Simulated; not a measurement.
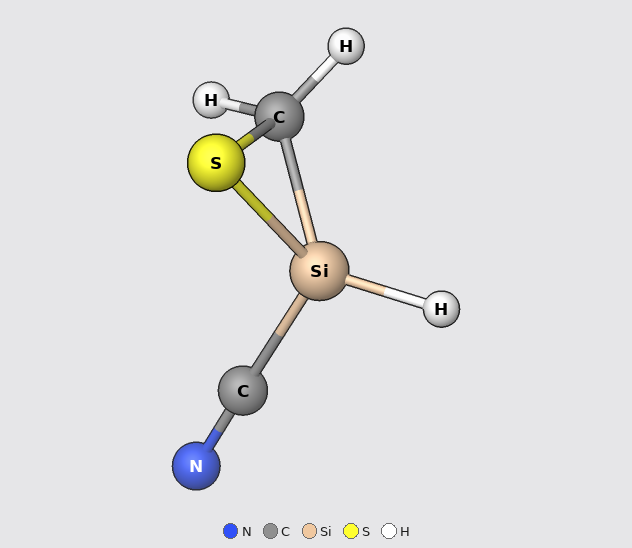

The picture shows the input geometry.

Input file:

```yaml
crystal:
  periodic: [false, false, false]
  atoms:
    - {symbol: N, position_ang: [-2.486187, -1.211592, 1.153855]}
    - {symbol: C, position_ang: [-1.604225, -0.538214, 0.843502]}
    - {symbol: Si, position_ang: [-0.192636, 0.537311, 0.375478]}
    - {symbol: C, position_ang: [1.108459, -0.213676, -0.671300]}
    - {symbol: S, position_ang: [0.046365, 0.987830, -1.629547]}
    - {symbol: H, position_ang: [0.079770, 1.510543, 1.444618]}
    - {symbol: H, position_ang: [1.001601, -1.241123, -1.004893]}
    - {symbol: H, position_ang: [2.138953, 0.111721, -0.567611]}
basis:
  gaussian: {orbitals: def2-SVP}
hamiltonian: {xc: {name: PBE}, dispersion: d3bjatm}
md: {timestep: 1 fs, n_steps: 30, ensemble: nvt_nose_hoover, temperature: 1500, initial_velocities: maxwell_boltzmann, seed: 408}
```

It was started with:

```sh
dft run in.yaml --threads 2 --pin off --events-out ev --progress --plain --max-ram 4352MiB
```

What the program printed (its end):

```
mean field -22302.95746883 eV, -819.6185694918 hartree, gradient 1.1e-5 eV, S^2 0.000000; 1 other end points of the search recorded, 0 dependent functions left out
the calculation of the forces begins
reference -22302.95749770 eV, -819.6185705529 hartree; 26, 26 occupied and 67, 67 virtual orbitals, 1063 factors
md step    30: t =    30.00 fs  T =   842.2 K  F+E_penalty+E_count = -22303.16972404 eV  E_kin = 0.653214 eV  conserved = -22302.54136166 eV  (29 SCF iters, 3 dispersion substeps)
Total energy: -22303.16975291 eV, -819.6263707881 hartree
Atom 0 at    -2.521758    -1.200568     1.149832 Å, force    -1.235860    -1.006757     0.414869 eV/Å
Atom 1 at    -1.544499    -0.652264     0.845368 Å, force     1.557479     1.906178    -0.516546 eV/Å
Atom 2 at    -0.155272     0.584703     0.396602 Å, force    -2.167446    -1.131866    -0.015558 eV/Å
Atom 3 at     1.031024    -0.311146    -0.607619 Å, force     2.446155     3.611043    -0.326642 eV/Å
Atom 4 at     0.042169     1.012994    -1.671055 Å, force    -0.501066    -0.566086     0.373222 eV/Å
Atom 5 at    -0.124555     1.608697     1.447873 Å, force     0.381165     0.237402     0.316845 eV/Å
Atom 6 at     1.161203    -1.299784    -0.958612 Å, force    -0.226920    -1.660782    -0.494364 eV/Å
Atom 7 at     1.981377     0.318667    -0.610664 Å, force    -0.253507    -1.389132     0.248175 eV/Å
Dipole moment:     0.721739     0.297827     0.065894 e Å
```

Self-consistency was reached.

Run time: the run behind this (8 atoms in its input) took 44 s on 2 threads of Arm Neoverse V1. The host was shared, so the time is rough. The program was a development build.
